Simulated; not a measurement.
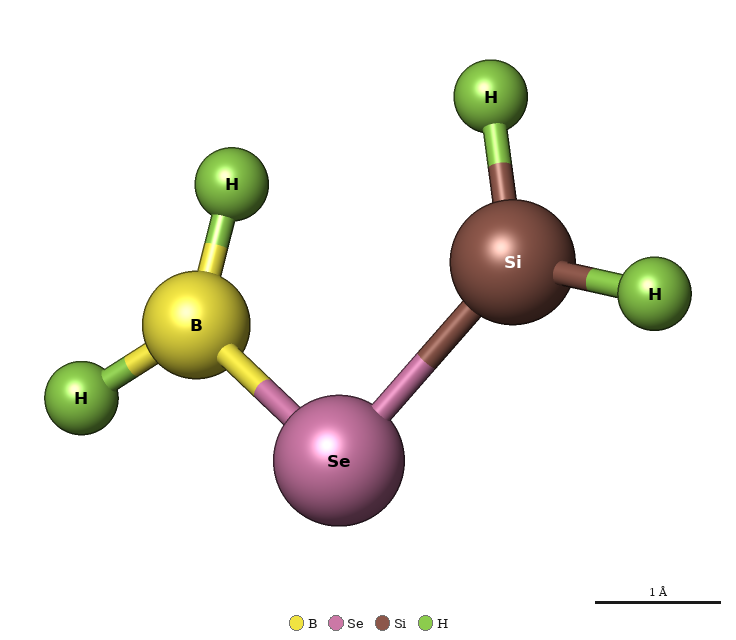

Simulated data, not a measurement (program: the program).

The picture shows a molecular structure as a ball-and-stick model.

Charge +1, singlet.

Question: Which formula does it have?

Answer: BH₄SeSi⁺, 7 atoms: 1 boron, 4 hydrogen, 1 selenium and 1 silicon.

Question: Which point group does it belong to?

Answer: Cs.

Question: How many bonds of each kind are drawn?

Answer: 2 B–H, 2 Si–H, 1 B–Se, 1 Se–Si.

Question: What is its SMILES?

Answer: B[Se][SiH2+]

The PBE0-D4/def2-TZVP relaxation behind this (7 atoms in its input) took 30 s of wall time on 2 threads of Arm Neoverse V1. The host was shared with other jobs. The program was a development build.
